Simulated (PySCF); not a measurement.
**Two runs on C$_{6}$H$_{6}$N**

System: C$_{6}$H$_{6}$N, charge −1, SMILES C=N[c-]1cccc1.
Method of run A: TDDFT PBE0/pcseg-1, vertical, gas phase, core orbitals frozen in the response (PySCF 2.14.0).

The geometry comes from this level: GFN2-xTB. Text and figures count atoms from 1; the logs count them from 0 in places.

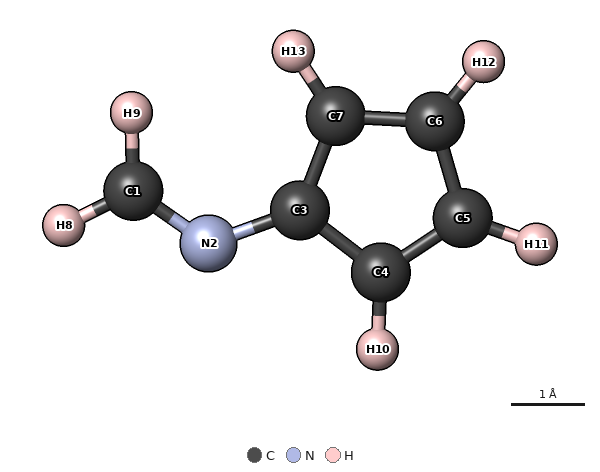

Figure 1. The structure (ball-and-stick view, seen at a tilt; atoms are numbered from 1 in the order of the input). Bond lengths as drawn: C–C 1.38 to 1.42 Å, C–H 1.08 to 1.10 Å and C–N 1.27 to 1.36 Å.

## Input file, run A
```
{"job": {"kind": "uv", "xc": "PBE0", "basis": "pcseg-1", "nstates": 12, "ntriplets": 5, "tda": false, "scf": {"damp": 0.3}}, "charge": -1, "multiplicity": 1}
C      2.573943    -0.017686    -0.122877
N      1.554159     0.739864    -0.230344
C      0.270180     0.326888    -0.083528
C     -0.824434     1.216750    -0.223533
C     -1.986042     0.507758    -0.016246
C     -1.643159    -0.832293     0.257419
C     -0.272217    -0.950861     0.217988
H      3.556686     0.424930    -0.260341
H      2.563740    -1.093328     0.097176
H     -0.741826     2.268751    -0.454485
H     -2.995617     0.900128    -0.052882
H     -2.348077    -1.630187     0.463515
H      0.288276    -1.860228     0.390411
```

The first line tells a small driver script what to run in PySCF; the rest is the geometry in Å.

Launched with:
```bash
OMP_NUM_THREADS=1 python <driver script> task.json out
```

Hardware: 1 CPU thread, shared host.

## Output (run A)
```
damping 0.30 in the first 6 cycles
final grid: 110472 points
cycle   1  E = -286.4704347627  dE =  1.283e+00  |g| = 5.677e-01  |ddm| = 4.001e+00
cycle   2  E = -286.5122871850  dE = -4.185e-02  |g| = 4.652e-01  |ddm| = 1.337e+00
cycle   3  E = -286.5155108355  dE = -3.224e-03  |g| = 4.469e-01  |ddm| = 1.032e+00
cycle   4  E = -286.5074024145  dE =  8.108e-03  |g| = 4.823e-01  |ddm| = 1.056e+00
cycle   5  E = -286.5023106210  dE =  5.092e-03  |g| = 4.955e-01  |ddm| = 1.100e+00
cycle   6  E = -286.2754133741  dE =  2.269e-01  |g| = 1.016e+00  |ddm| = 1.693e+00
cycle   7  E = -285.6730732693  dE =  6.023e-01  |g| = 1.683e+00  |ddm| = 3.062e+00
cycle   8  E = -286.5702594572  dE = -8.972e-01  |g| = 1.131e-01  |ddm| = 2.135e+00
cycle   9  E = -286.5697073470  dE =  5.521e-04  |g| = 1.234e-01  |ddm| = 2.822e-01
cycle  10  E = -286.5737985523  dE = -4.091e-03  |g| = 1.604e-02  |ddm| = 1.629e-01
cycle  11  E = -286.5738614080  dE = -6.286e-05  |g| = 6.679e-03  |ddm| = 2.451e-02
cycle  12  E = -286.5738714721  dE = -1.006e-05  |g| = 1.884e-03  |ddm| = 8.110e-03
cycle  13  E = -286.5738721912  dE = -7.191e-07  |g| = 1.108e-03  |ddm| = 2.427e-03
cycle  14  E = -286.5738725088  dE = -3.175e-07  |g| = 1.465e-04  |ddm| = 1.625e-03
cycle  15  E = -286.5738725125  dE = -3.709e-09  |g| = 8.777e-05  |ddm| = 2.695e-04
cycle  16  E = -286.5738725145  dE = -2.069e-09  |g| = 9.439e-06  |ddm| = 1.074e-04
cycle  17  E = -286.5738725145  dE = -1.683e-11  |g| = 4.448e-06  |ddm| = 1.072e-05
converged SCF energy = -286.5738725145

Static polarisability (au): isotropic 82.913, principal 32.298 76.604 139.836

Singlet excitations
state   eV       nm        f      main configurations
  1   3.9363    315.0   0.09479   H-1->L 0.58, H->L 0.41
  2   4.2927    288.8   0.37882   H->L 0.57, H-1->L 0.41
  3   4.6334    267.6   0.00179   H-2->L 0.99
  4   5.0687    244.6   0.00330   H->L+1 0.98
  5   5.4513    227.4   0.00069   H->L+2 0.95
  6   5.5172    224.7   0.00142   H-1->L+1 0.76, H-1->L+2 0.20
  7   5.9118    209.7   0.00440   H-1->L+2 0.66, H-1->L+1 0.16, H->L+3 0.12
  8   6.0066    206.4   0.00075   H->L+3 0.86, H-1->L+2 0.10
  9   6.3302    195.9   0.00235   H->L+4 0.99
 10   6.4400    192.5   0.01907   H-1->L+3 0.68, H-1->L+4 0.25
 11   6.6201    187.3   0.00234   H->L+6 0.97
 12   6.7704    183.1   0.09055   H->L+5 0.88

Triplet excitations (Tamm-Dancoff, eV): 2.4982 3.2588 3.9098 4.9478 5.3394
```

The input of run B differs as follows (lines with − go, lines with + come):
```diff
-"xc": "PBE0"
+"xc": "KT2"
-"scf": {"damp": 0.3}
+"scf": {"level_shift": 0.1}
```

What does this change do to the results?

The total energies belong to different methods, so their difference says nothing on which is more stable or more accurate. The HOMO goes from −0.21 to 0.64 eV. The LUMO goes from 4.31 to 3.50 eV. The lowest excitation goes from 3.94 to 3.46 eV. The strongest computed line goes from 4.29 to 4.11 eV (the strongest in each run, whichever transition that is). The functional changes from PBE0 to KT2. The SCF takes 12 iterations against 17.

## Output (run B)
```
final grid: 110472 points
cycle   1  E = -291.8640750388  dE =  1.076e+00  |g| = 6.223e-01  |ddm| = 4.031e+00
cycle   2  E = -291.7512467411  dE =  1.128e-01  |g| = 9.359e-01  |ddm| = 2.136e+00
cycle   3  E = -291.9802050625  dE = -2.290e-01  |g| = 1.840e-01  |ddm| = 8.877e-01
cycle   4  E = -291.9909711523  dE = -1.077e-02  |g| = 4.162e-02  |ddm| = 2.677e-01
cycle   5  E = -291.9915968434  dE = -6.257e-04  |g| = 1.256e-02  |ddm| = 8.956e-02
cycle   6  E = -291.9916193057  dE = -2.246e-05  |g| = 8.715e-03  |ddm| = 2.211e-02
cycle   7  E = -291.9916407531  dE = -2.145e-05  |g| = 2.628e-03  |ddm| = 1.336e-02
cycle   8  E = -291.9916429860  dE = -2.233e-06  |g| = 9.010e-04  |ddm| = 4.462e-03
cycle   9  E = -291.9916432031  dE = -2.171e-07  |g| = 1.994e-04  |ddm| = 1.145e-03
cycle  10  E = -291.9916432137  dE = -1.057e-08  |g| = 7.261e-05  |ddm| = 4.450e-04
cycle  11  E = -291.9916432149  dE = -1.255e-09  |g| = 2.118e-05  |ddm| = 9.819e-05
cycle  12  E = -291.9916432151  dE = -1.185e-10  |g| = 5.982e-06  |ddm| = 4.480e-05
level shift removed, Fock matrix diagonalised once more
converged SCF energy = -291.9916432151

Static polarisability (au): isotropic 85.178, principal 32.816 79.775 142.942

Singlet excitations
state   eV       nm        f      main configurations
  1   3.4556    358.8   0.01718   H-1->L 0.76, H->L 0.23
  2   4.1139    301.4   0.39987   H->L 0.74, H-1->L 0.22
  3   4.5132    274.7   0.00164   H-2->L 0.97
  4   4.5442    272.8   0.00215   H->L+1 0.97
  5   4.8538    255.4   0.00153   H-1->L+1 1.00
  6   4.9263    251.7   0.00054   H->L+2 1.00
  7   5.2482    236.2   0.00026   H-1->L+2 1.00
  8   5.5203    224.6   0.00260   H->L+3 1.00
  9   5.7958    213.9   0.00085   H->L+5 0.99
 10   5.8444    212.1   0.00952   H-1->L+3 0.99
 11   6.0301    205.6   0.01976   H-2->L+1 0.98
 12   6.0657    204.4   0.00388   H->L+6 1.00

Triplet excitations (Tamm-Dancoff, eV): 2.4693 2.9062 3.9044 4.4236 4.7808
```

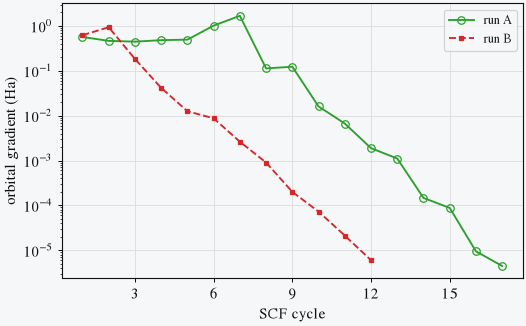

Figure 2. Convergence of the two runs: orbital gradient against the SCF cycle. Run A takes 17 cycles in all, and run B takes 12.

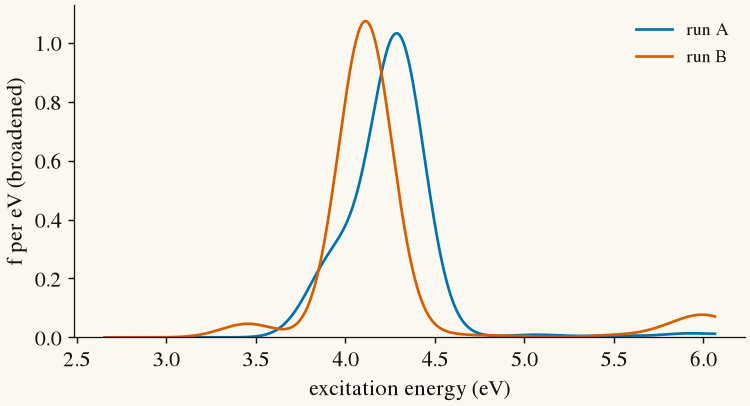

Figure 3. Absorption of the two runs from their computed states, each broadened by a Gaussian of 0.35 eV full width; the range ends where the shorter list of states ends.

## The two runs side by side

```csv
quantity,run A,run B
outcome,converged,converged
total energy (hartree),−286.573873,−291.991643
HOMO (eV),−0.21,0.64
LUMO (eV),4.31,3.50
lowest excitation (eV),3.94,3.46
SCF iterations,17,12
strongest computed line (eV),4.29,4.11
basis functions,128,128
wall time (shared host),27 s,23 s
```

For run B: The highest filled orbital lies above zero: either the extra electron isn't bound at this level, or the self-interaction error of the functional lifts the level.

Hardware used for the timed runs behind this: one thread of AMD EPYC 7R43. The machines were shared with other jobs.
